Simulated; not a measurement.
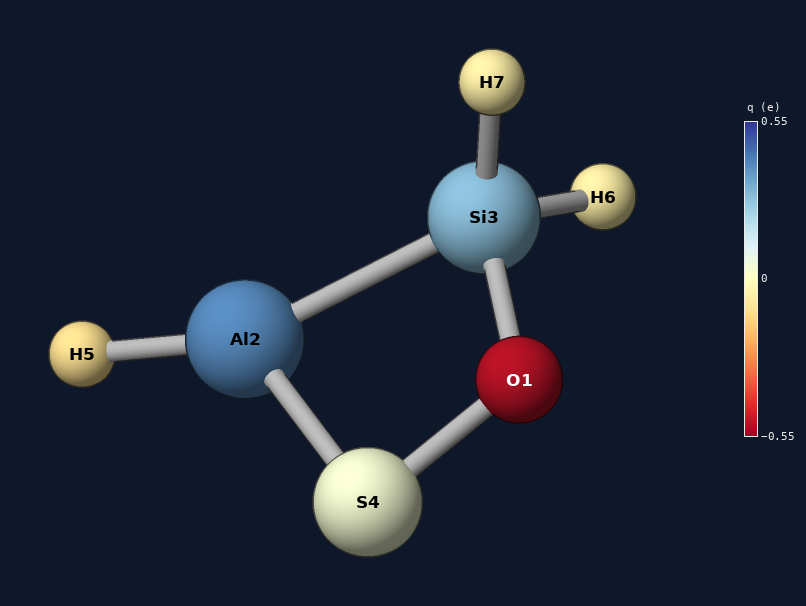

Atoms are coloured by their Mulliken charges. The geometry was computed by an optimisation with PBE-D4/def2-SVP. No frequency run is at hand to confirm it as a minimum. Level of theory: RKS PBE-D4/def2-SVP.

> Which atom carries the highest charge (most positive or least negative)?

Al2 (0.39 e).

> And the lowest?

O1 (−0.50 e).

List the Mulliken charges.

```tsv
atom	value (e)
O1	−0.50
Al2	0.39
Si3	0.28
S4	0.04
H5	−0.10
H6	−0.05
H7	−0.05
```

Mulliken values depend strongly on the basis set and can even reverse the polarity of a bond.

Timing: the run behind this (7 atoms in its input) took 13 s on 2 threads of Arm Neoverse V2. The host was shared, so the time is rough. The program was a development build.
